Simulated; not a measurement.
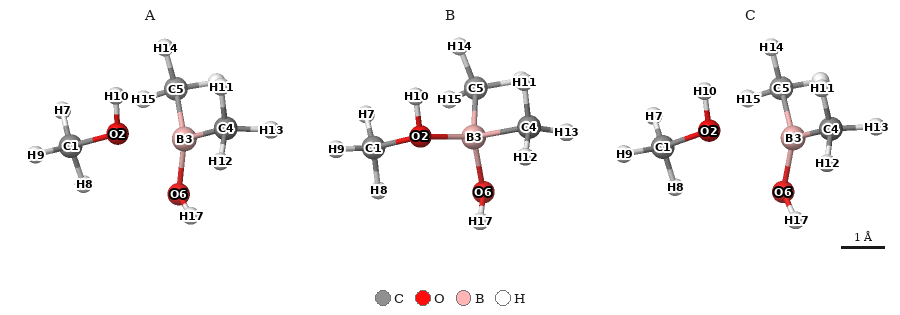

3 geometries from one relaxation of C3H11BO2 (coarse preliminary run), in shuffled order. The picture is a ball-and-stick view, seen from a free direction.

The start comes from a force field.

The calculation used RKS PBE-D4/def2-SVP. (force threshold 0.03 eV/Å; at most 200 steps)

Question: Put them in the order of the run, from the start to the converged end.

Answer: B, A, C. They are steps 0, 3, 12, at +1.436 eV, +0.225 eV relative to the last. The atom that moves furthest after the best rigid fit is the B atom (0.51 Å). Largest moves by element: B 0.51 Å, H 0.42 Å, O 0.33 Å, C 0.26 Å. Some distances before and after: B–O 1.499 → 2.301 Å, B–C 2.387 → 3.112 Å, B–C 1.719 → 1.593 Å, B–O 1.476 → 1.389 Å. Bonds break, among them: B–O (1.50 → 2.30 Å). Among the angles between lasting bonds that change: C–B–O 106.4° → 120.5°, C–B–C 107.9° → 121.7°, B–C–H 105.1° → 113.0°. The energy falls by 1.436 eV in 11 accepted moves (12 points after the start). Largest force component: 4.4 eV/Å at the start, 0.024 eV/Å at the end. The line search rejected the trial step at point 5 of the run, counted from 0. The run took 18 s on 4 threads of Intel Xeon Platinum 8488C (shared host).
